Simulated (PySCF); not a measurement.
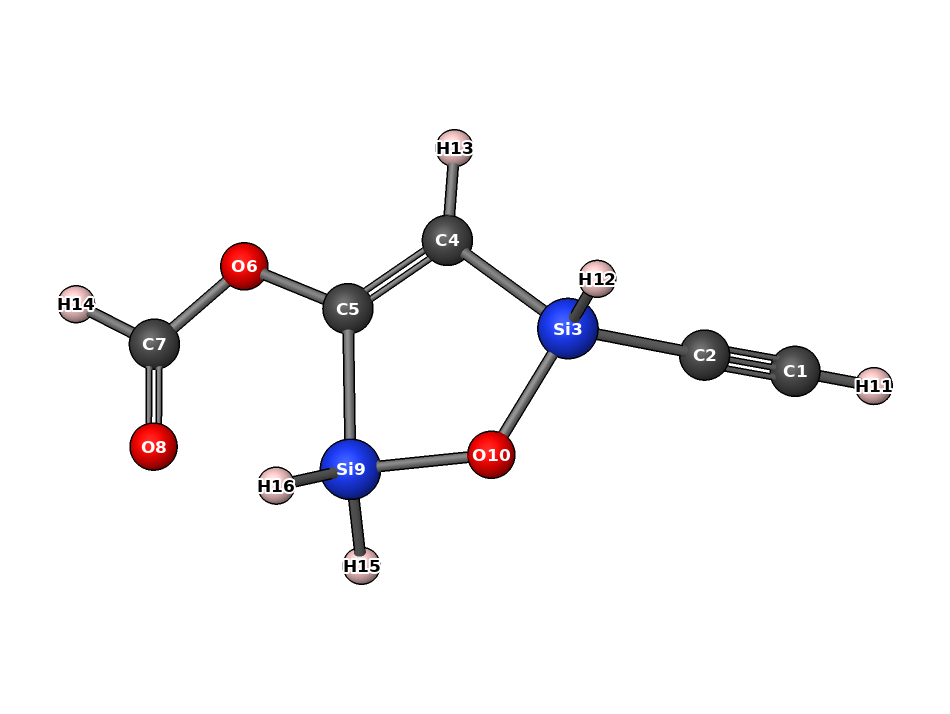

The questions are on isotropic NMR shieldings of the O atoms. The computed structure is the end point of a GFN2-xTB optimisation. No frequency run is at hand to confirm it as a minimum. Properties computed with GIAO PBE0/pcSseg-1 NMR shielding, non-relativistic, gas phase (PySCF 2.14.0).

List the isotropic NMR shieldings of the O atoms.

| atom | σ (ppm) |
| --- | --- |
| O6 | 49.2 |
| O8 | −75.2 |
| O10 | 279.3 |

The geometry is semi-empirical. Around Si such bond lengths and angles can be off by a tenth of an ångström or more and by several degrees, and values that hang on the shape move with them.

The PBE0/pcSseg-1 NMR shielding run behind this (16 atoms in its input) took 70 s (wall time) on one thread of Arm Neoverse N1, with a peak memory of 0.94 GiB. The host was shared with other jobs, which can slow a run.
